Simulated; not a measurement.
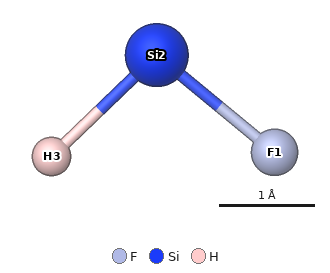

*The starting structure (ball-and-stick view, seen on its broad side; atoms are numbered from 1 in the order of the input).*

Bond lengths as drawn: F–Si 1.61 Å and H–Si 1.54 Å.

**SiHF (charge −1): geometry relaxation**

The run: geometry relaxation of SiHF, charge −1, multiplicity 2. Method and program: PBE0/def2-SVP, UKS.

The geometry comes from this level: PBE0-D4/def2-TZVP. Figures and captions count atoms from 1; the log counts them from 0 in places.

Input file
```yaml
crystal:
  periodic: [false, false, false]
  atoms:
    - {symbol: F, position_ang: [-1.090200, 0.024400, -0.602300]}
    - {symbol: Si, position_ang: [0.186800, 0.629400, 0.173800]}
    - {symbol: H, position_ang: [0.892400, -0.718600, 0.415300]}
basis:
  gaussian: {orbitals: def2-SVP}
hamiltonian: {xc: pbe0}
relax: {}
total_charge: -1
magnetization: {spin_polarized: true, initial_magnetization: 1}
```

Run on 1 thread of Arm Neoverse V2, 112 GiB of memory available, shared host.

Command:
```bash
dft run job.yaml --threads 1 --pin off --max-ram 3480MiB --events-out events.jsonl --progress --plain --runs-dir runs
```

The program's output
```
The last accepted step is kept in runs//last_step.txt (removed where the run ends without a failure and the disk answers)
Functional definition: PBE0
  name "PBE0"
  parameter a = 0.25
  parameter kappa = 0.804
  parameter beta = 0.06672455060314922
  exchange = (1 - a)*pbe_x(kappa = kappa, mu = beta*pi^2/3) + a*exact_x
  correlation = pbe_c(beta = beta)
364 factors; integrals over basis functions are off by at most 3.4e-4 eV
mean field evaluation 1: about -10593.3567 eV, gradient 4.1e1 eV
mean field evaluation 2: about -10590.2107 eV, gradient 5.5e1 eV
mean field evaluation 4: about -10599.9085 eV, gradient 5.1e-1 eV
mean field evaluation 8: about -10599.9155 eV, gradient 1.3e-2 eV
mean field evaluation 16: about -10599.9155 eV, gradient 3.4e-5 eV
mean field -10599.91546570 eV, -389.5397084835 hartree, gradient 3.4e-5 eV, S^2 0.755991; 0 other end points of the search recorded, 0 dependent functions left out
the calculation of the forces begins
reference -10599.91548385 eV, -389.5397091506 hartree; 13, 12 occupied and 24, 25 virtual orbitals, 364 factors
relax step   1: F+E_penalty+E_count = -10599.91546570 eV  Δ(F+E_penalty+E_count) = +0.000e0 eV  max|allowed force component| = 2.454e0 eV/Å  Δτ_max = 0.0000 Å  (28 SCF iters, accepted)
these checks for a lower state are left out or cut short: starts, cluster_reference, orbital_swaps, neighbouring_geometries, increment
364 factors; integrals over basis functions are off by at most 3.4e-4 eV
mean field -10600.01773793 eV, -389.5434669187 hartree, gradient 7.9e-5 eV, S^2 0.756102; 0 other end points of the search recorded, 0 dependent functions left out
the calculation of the forces begins
reference -10600.01775610 eV, -389.5434675866 hartree; 13, 12 occupied and 24, 25 virtual orbitals, 364 factors
relax step   2: F+E_penalty+E_count = -10600.01773793 eV  Δ(F+E_penalty+E_count) = -1.023e-1 eV  max|allowed force component| = 1.364e0 eV/Å  Δτ_max = 0.0496 Å  (28 SCF iters, accepted)
these checks for a lower state are left out or cut short: starts, cluster_reference, orbital_swaps, neighbouring_geometries, increment
364 factors; integrals over basis functions are off by at most 3.3e-4 eV
mean field -10600.07355512 eV, -389.5455181628 hartree, gradient 6.4e-6 eV, S^2 0.756027; 0 other end points of the search recorded, 0 dependent functions left out
the calculation of the forces begins
reference -10600.07357345 eV, -389.5455188362 hartree; 13, 12 occupied and 24, 25 virtual orbitals, 364 factors
relax step   3: F+E_penalty+E_count = -10600.07355512 eV  Δ(F+E_penalty+E_count) = -5.582e-2 eV  max|allowed force component| = 2.849e-1 eV/Å  Δτ_max = 0.0338 Å  (31 SCF iters, accepted)
these checks for a lower state are left out or cut short: starts, cluster_reference, orbital_swaps, neighbouring_geometries, increment
364 factors; integrals over basis functions are off by at most 3.3e-4 eV
mean field evaluation 32: about -10600.0719 eV, gradient 6.5e-1 eV
mean field -10600.07642372 eV, -389.5456235817 hartree, gradient 7.7e-6 eV, S^2 0.756061; 0 other end points of the search recorded, 0 dependent functions left out
the calculation of the forces begins
reference -10600.07644206 eV, -389.5456242559 hartree; 13, 12 occupied and 24, 25 virtual orbitals, 364 factors
relax step   4: F+E_penalty+E_count = -10600.07642372 eV  Δ(F+E_penalty+E_count) = -2.869e-3 eV  max|allowed force component| = 3.023e-2 eV/Å  Δτ_max = 0.0155 Å  (31 SCF iters, accepted)
these checks for a lower state are left out or cut short: starts, cluster_reference, orbital_swaps, neighbouring_geometries, increment
364 factors; integrals over basis functions are off by at most 3.3e-4 eV
mean field -10600.07662635 eV, -389.5456310285 hartree, gradient 1.6e-5 eV, S^2 0.756042; 0 other end points of the search recorded, 0 dependent functions left out
the calculation of the forces begins
reference -10600.07664470 eV, -389.5456317027 hartree; 13, 12 occupied and 24, 25 virtual orbitals, 364 factors
relax step   5: F+E_penalty+E_count = -10600.07662635 eV  Δ(F+E_penalty+E_count) = -2.026e-4 eV  max|allowed force component| = 4.281e-3 eV/Å  Δτ_max = 0.0054 Å  (25 SCF iters, accepted)
364 factors; integrals over basis functions are off by at most 3.3e-4 eV
mean field evaluation 64: about -10600.0766 eV, gradient 1.6e-5 eV
```

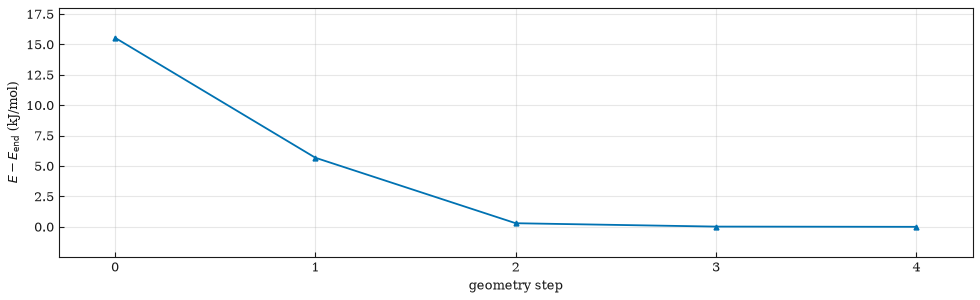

*Progress of the relaxation, step by step (the first geometry is step 0 here and step 1 in the log).*

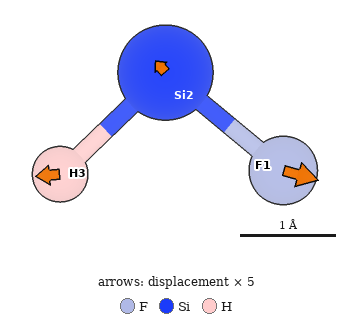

*The starting structure with the displacements as orange arrows, magnified 5 times (ball-and-stick view, seen on its broad side). The two geometries are laid on each other by the best rigid fit.*

F1 moves most after the best rigid fit: 0.079 Å. By element the largest moves are F 0.079 Å, H 0.054 Å, Si 0.035 Å. Distances before and after: F1–Si2 1.612 → 1.719 Å, Si2–H3 1.541 → 1.584 Å. Over 4 geometry steps the energy falls by 15.5 kJ/mol. Largest force component: 2.5 eV/Å at the start, 0.0043 eV/Å at the end. (Atoms are counted from 1 in the order of the input.)

```
mean field -10600.07662635 eV, -389.5456310285 hartree, gradient 1.6e-5 eV, S^2 0.756042; 1 other end points of the search recorded, 0 dependent functions left out
the calculation of the forces begins
reference -10600.07664470 eV, -389.5456317027 hartree; 13, 12 occupied and 24, 25 virtual orbitals, 364 factors
Total energy: -10600.07664470 eV, -389.5456317027 hartree
Atom 0 at    -1.159339     0.027414    -0.640336 Å, force     0.001266     0.000687     0.000779 eV/Å
Atom 1 at     0.211840     0.647442     0.189706 Å, force     0.000498    -0.004281    -0.000200 eV/Å
Atom 2 at     0.936500    -0.739656     0.437430 Å, force    -0.001765     0.003594    -0.000579 eV/Å
Dipole moment:    -0.264999    -0.112630    -0.159615 e Å
```

Trajectory as extended XYZ (Å, eV, eV/Å), 5 frames, from step=1 to step=5
```
3
Properties=species:S:1:pos:R:3:forces:R:3 step=1 energy=-10599.91547
F    -1.0902    0.0244   -0.6023   -2.4538  -1.0284  -1.4764
Si    0.1868    0.6294    0.1738    2.0725   1.5143   1.3188
H     0.8924   -0.7186    0.4153    0.3814  -0.4859   0.1575
3
Properties=species:S:1:pos:R:3:forces:R:3 step=2 energy=-10600.01774
F    -1.1319    0.0408   -0.6236   -1.3642  -0.6735  -0.8322
Si    0.1875    0.6267    0.1739    1.3245   0.8658   0.8315
H     0.9333   -0.7324    0.4365    0.0398  -0.1923   0.0007
3
Properties=species:S:1:pos:R:3:forces:R:3 step=3 energy=-10600.07356
F    -1.1493    0.0262   -0.6349   -0.2705  -0.0870  -0.1598
Si    0.2054    0.6524    0.1867    0.2849  -0.0114   0.1568
H     0.9329   -0.7434    0.4350   -0.0143   0.0984   0.0030
3
Properties=species:S:1:pos:R:3:forces:R:3 step=4 energy=-10600.07642
F    -1.1624    0.0307   -0.6417    0.0018  -0.0267  -0.0020
Si    0.2102    0.6448    0.1885    0.0284   0.0210   0.0181
H     0.9412   -0.7403    0.4400   -0.0302   0.0057  -0.0161
3
Properties=species:S:1:pos:R:3:forces:R:3 step=5 energy=-10600.07663
F    -1.1593    0.0274   -0.6403    0.0013   0.0007   0.0008
Si    0.2118    0.6474    0.1897    0.0005  -0.0043  -0.0002
H     0.9365   -0.7397    0.4374   -0.0018   0.0036  -0.0006
```

Results in brief

| quantity | value |
| --- | --- |
| outcome | converged |
| total energy | −389.545632 hartree |
| basis functions | 37 |
| largest force | 0.004 eV/Å |
| ⟨S²⟩ | 0.756 |
| SCF solution under orbital rotations | stable |
| wall time | 5.4 s |
| peak memory | 0.1 GiB |
